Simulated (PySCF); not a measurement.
## EPR calculation of C6H13O

- system: C6H13O, multiplicity 2, SMILES CC(C)(C)CC[O]
- method: UKS B3LYP, pcH-1 on C H O, non-relativistic, mean-field spin-orbit, GIAO (PySCF 2.14.0)

It belongs to a series of runs on one base structure; here: H removed from O.

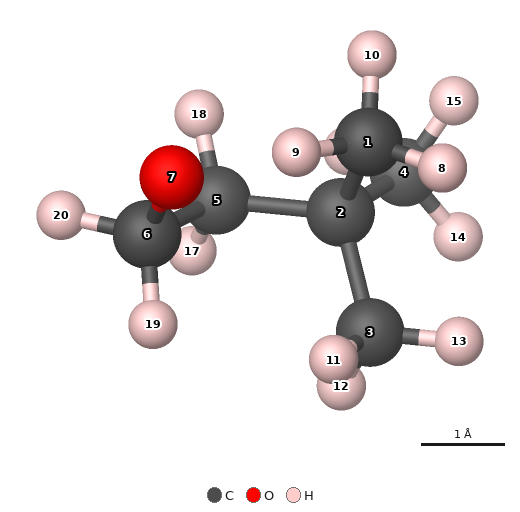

**Figure 1.** The structure as given in the input (ball-and-stick view, seen at a tilt; atoms are numbered from 1 in the order of the input).

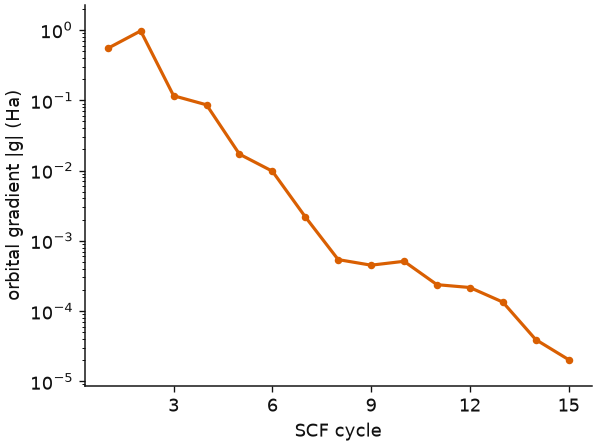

**Figure 2.** Convergence of the self-consistent field: orbital gradient |g| against the SCF cycle. All cycles printed in the log are drawn one after another.

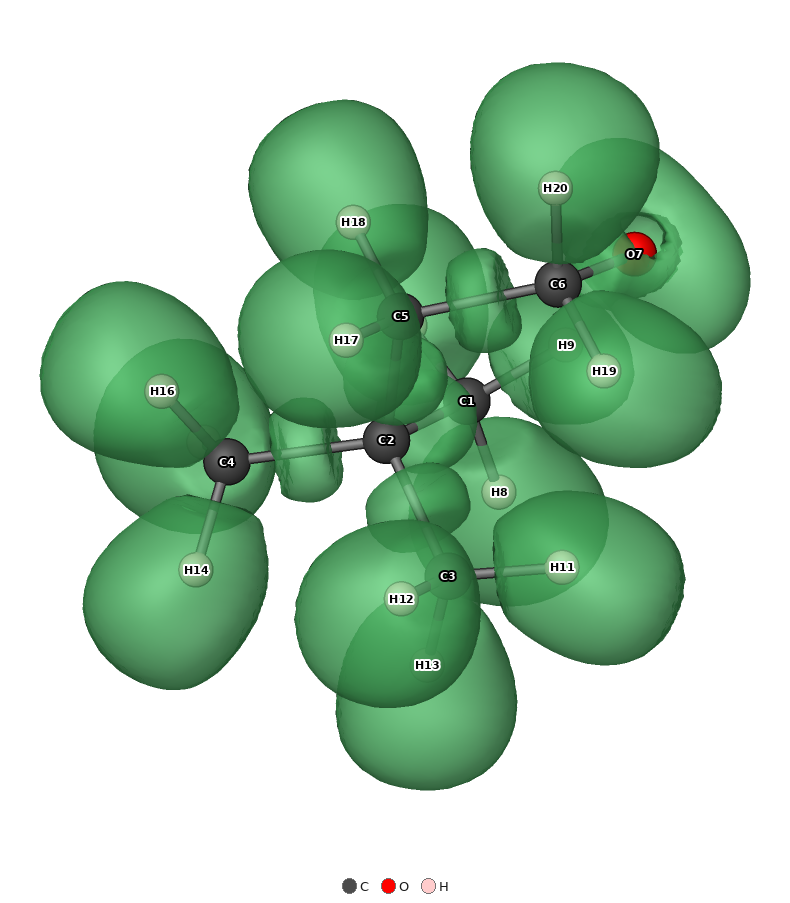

**Figure 3.** Isosurface of the electron localisation function at 0.75 (green), seen at an oblique angle. Only the valence region is drawn (cores and ρ < 0.01 e/Å³ removed). Values along the shortest contacts: C–C (1.52 Å): the ELF peaks at about 0.95 between the atoms, which marks a shared electron pair.

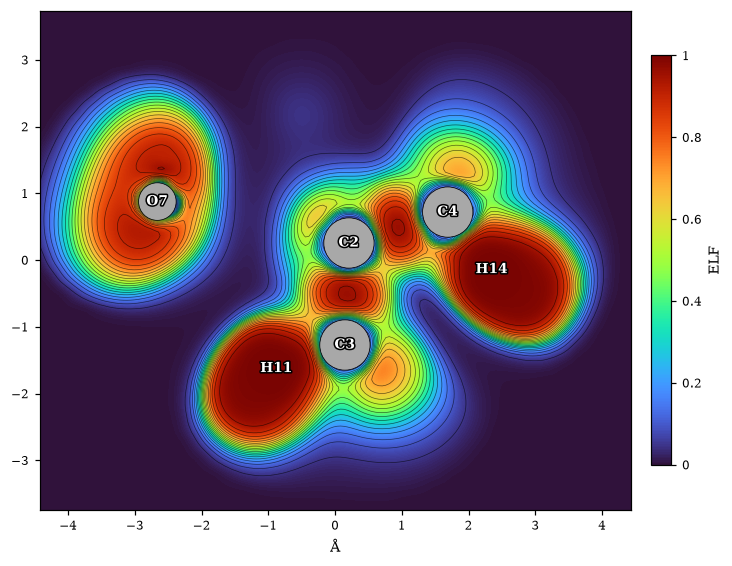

**Figure 4.** ELF on the plane of atoms C2, C4 and H14. Grey discs, where drawn, cover atomic cores. Atoms in the plane: C, O and H.

The input and output of the run follow.

**Input**
```
{"job": {"kind": "epr", "basis": "pcH-1"}, "charge": 0, "multiplicity": 2}
C     -0.439339    -0.647480     1.331932
C     -0.460309    -0.043169    -0.062027
C     -0.663727     1.471131     0.038796
C     -1.594340    -0.665108    -0.917947
C      0.884245    -0.372407    -0.740209
C      2.080205     0.169504     0.090012
O      2.110336    -0.296238     1.344170
H     -1.129934    -0.169078     2.019958
H      0.612750    -0.483314     1.716092
H     -0.592485    -1.723434     1.321178
H      0.056565     1.912847     0.721581
H     -0.553840     1.940645    -0.936572
H     -1.660564     1.689538     0.416263
H     -2.306217     0.100913    -1.212601
H     -2.133468    -1.426868    -0.361729
H     -1.202349    -1.123255    -1.822138
H      0.928691     0.059537    -1.740565
H      0.981501    -1.456871    -0.813549
H      2.095797     1.274524     0.043078
H      2.981336    -0.200739    -0.438760
```

The first line tells a small driver script what to run in PySCF; the rest is the geometry in Å.

Launch command:
```bash
OMP_NUM_THREADS=1 python <driver script> task.json out
```

**What the program printed**
```
UKS, coarse grid
  cycle   1  E = -311.49263770  |g| = 5.49e-01
  cycle   2  E = -311.24982087  |g| = 9.73e-01
  cycle   3  E = -311.63067269  |g| = 1.16e-01
  cycle   4  E = -311.63526233  |g| = 8.62e-02
  cycle   5  E = -311.63859457  |g| = 1.71e-02
  cycle   6  E = -311.63872572  |g| = 9.78e-03
  cycle   7  E = -311.63877971  |g| = 2.19e-03
  cycle   8  E = -311.63878279  |g| = 5.39e-04
UKS, final grid
  cycle   1  E = -311.63880728  |g| = 4.49e-04
  cycle   2  E = -311.63880783  |g| = 5.10e-04
  cycle   3  E = -311.63880811  |g| = 2.37e-04
  cycle   4  E = -311.63880864  |g| = 2.16e-04
  cycle   5  E = -311.63880919  |g| = 1.34e-04
  cycle   6  E = -311.63880928  |g| = 3.92e-05
  cycle   7  E = -311.63880928  |g| = 2.03e-05
E = -311.63880928 Eh   <S^2> = 0.7545 (exact 0.7500)
g shifts (ppm)      1          2          3
  rmc          -285       -285       -285
  gc             -9         71         66
  oz_so          33       4858      24434
  total        -261       4644      24215
hyperfine (MHz)  atom isotope    a_iso     a_fc   dipolar eigenvalues
    0   13C      48.31      48.31    -16.65    -16.10     32.75
    1   13C      -4.62      -4.62     -2.06     -1.57      3.63
    2   13C      -0.17      -0.17     -0.48     -0.38      0.86
    3   13C      27.41      27.41     -2.33     -2.11      4.44
    4   13C      22.37      22.37     -9.56     -8.12     17.68
    5   13C     -34.49     -34.49     -6.13      2.26      3.87
    6   17O     -52.16     -52.16   -232.63    115.88    116.75
    7    1H       7.90       7.90     -8.09     -1.26      9.35
    8    1H      13.42      13.42    -34.87    -27.29     62.16
    9    1H      -2.11      -2.11     -7.82     -0.97      8.79
   10    1H      -0.22      -0.22     -2.34     -1.82      4.16
   11    1H      -0.48      -0.48     -1.20     -0.99      2.18
   12    1H      -0.45      -0.45     -1.13     -1.00      2.12
   13    1H       5.09       5.09     -1.38     -0.83      2.22
   14    1H      -1.60      -1.60     -2.10     -0.78      2.87
   15    1H      -1.52      -1.52     -1.96     -0.73      2.69
   16    1H      -3.35      -3.35     -5.28     -1.70      6.98
   17    1H      -5.56      -5.56     -4.38     -2.33      6.70
   18    1H      -4.22      -4.22     -5.09     -4.49      9.58
   19    1H     195.33     195.33     -7.17     -3.24     10.41
```

**Results in brief**

```json
{"quantity": "outcome", "value": "converged"}
{"quantity": "total energy", "value": "−311.638809 hartree"}
{"quantity": "⟨S²⟩", "value": "0.754"}
{"quantity": "isotropic g", "value": "2.0119"}
{"quantity": "hardware", "value": "1 CPU thread, shared host"}
{"quantity": "wall time", "value": "83 s"}
{"quantity": "peak memory", "value": "1.1 GiB"}
```

Hardware: one thread of Arm Neoverse V2. The machine was shared with other jobs.
